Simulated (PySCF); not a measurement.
## Electronic structure of C5H8F2S2Si in real space

Input

```
{"job": {"kind": "nmr", "xc": "PBE0", "basis": "pcSseg-1"}, "charge": 0, "multiplicity": 1}
C     -1.916733    -1.054462     0.563633
C     -1.722464     0.308032    -0.028829
C     -2.740864     1.100826    -0.289606
F     -2.640923     2.322337    -0.813547
F     -4.026228     0.825820    -0.081475
Si     0.007089     0.936430    -0.404737
S      1.023927    -0.492006    -1.640717
C      2.603902    -0.324652    -0.744526
C      2.383822    -0.417272     0.745998
S      1.260139     0.898206     1.342388
H     -1.486878    -1.805259    -0.098198
H     -1.402387    -1.114240     1.522232
H     -2.970557    -1.273514     0.713340
H      0.058756     2.266229    -0.987725
H      3.052308     0.629200    -1.021442
H      3.241634    -1.137628    -1.090302
H      1.945543    -1.377572     1.016848
H      3.321156    -0.284159     1.285010
```

Run with:

```sh
OMP_NUM_THREADS=1 python probes_run.py task.json out
```

Geometry: GFN2-xTB.

Computed with PBE0/pcSseg-1, SCF density, gas phase, non-relativistic in PySCF 2.14.0.

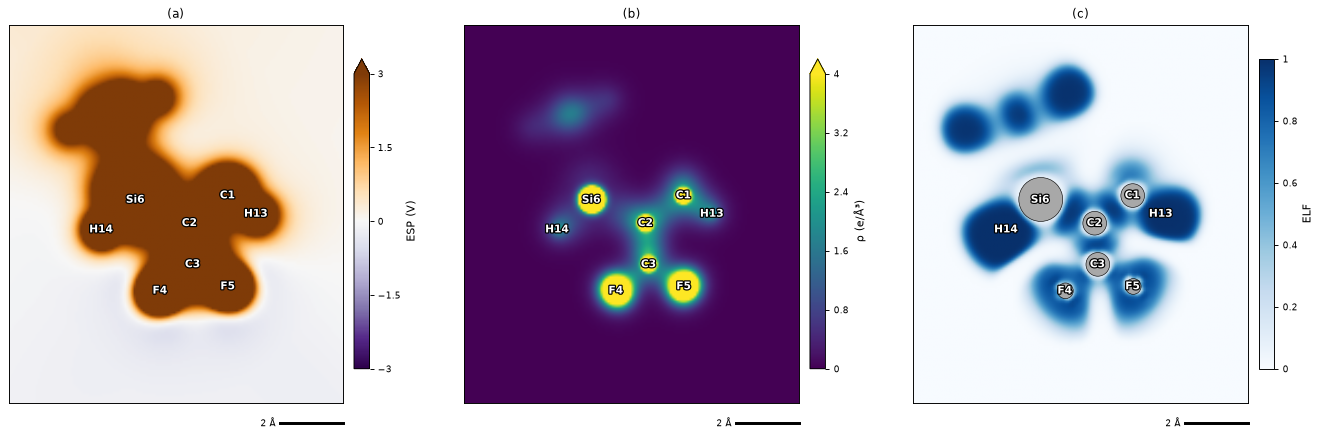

Figure 1. (a) molecular electrostatic potential; (b) total electron density; (c) ELF on the plane of atoms C2, C1 and H13. Grey discs cover the atomic cores in the ELF map.

> What do the fields say about this system?

- Atoms in the plane: C, F, Si and H.
- C–C (1.32 Å): ρ at the midpoint is about 2.4 e/Å³; the ELF peaks at about 0.90 between the atoms: a multiple bond.
- C–F (1.33 Å): ρ at the midpoint is about 2.4 e/Å³; the ELF peaks at about 0.85 between the atoms: a polar covalent bond.
- C–Si (1.88 Å): the density is about 0.93 e/Å³ at the midpoint; the ELF peaks at about 0.95 between the atoms, as expected for a shared electron pair.
- C–H (1.09 Å): ρ at the midpoint is about 2 e/Å³; the ELF climbs to about 1 towards the hydrogen, as it does in any bond to H; a covalent bond by its length.
- C–C (1.50 Å): ρ at the midpoint is about 1.7 e/Å³; the ELF peaks at about 0.95 between the atoms: localised, covalent bonding.
- The ELF also peaks beside F4 and F5, away from the bonds: lone-pair regions.
- In this plane, outside the dense part of the molecule, the potential is most negative (−0.5 V) near F4.

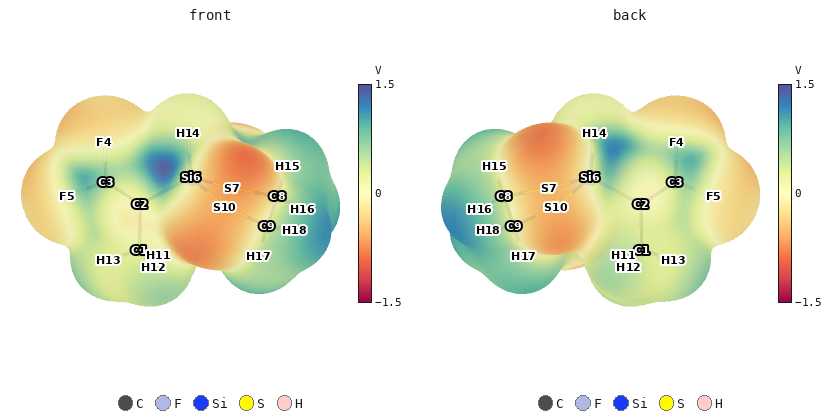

Figure 2. The electrostatic potential painted on the density surface at 0.002 e/bohr³, seen from the front and from behind; the colour scale runs from red (negative) to blue (positive).

> Where is the surface potential most negative and most positive?

The most negative region (about −0.9 V) lies over S7 and S10, the most positive (about +1.3 V) over Si6.

> How polar is the molecule by this calculation?

Its dipole moment is 2.20 D.

The PBE0/pcSseg-1 NMR shielding run behind this (18 atoms in its input) took 1.9 min of wall time on one thread of Arm Neoverse N1, with a peak memory of 1 GiB. The host was shared, so the time is rough.
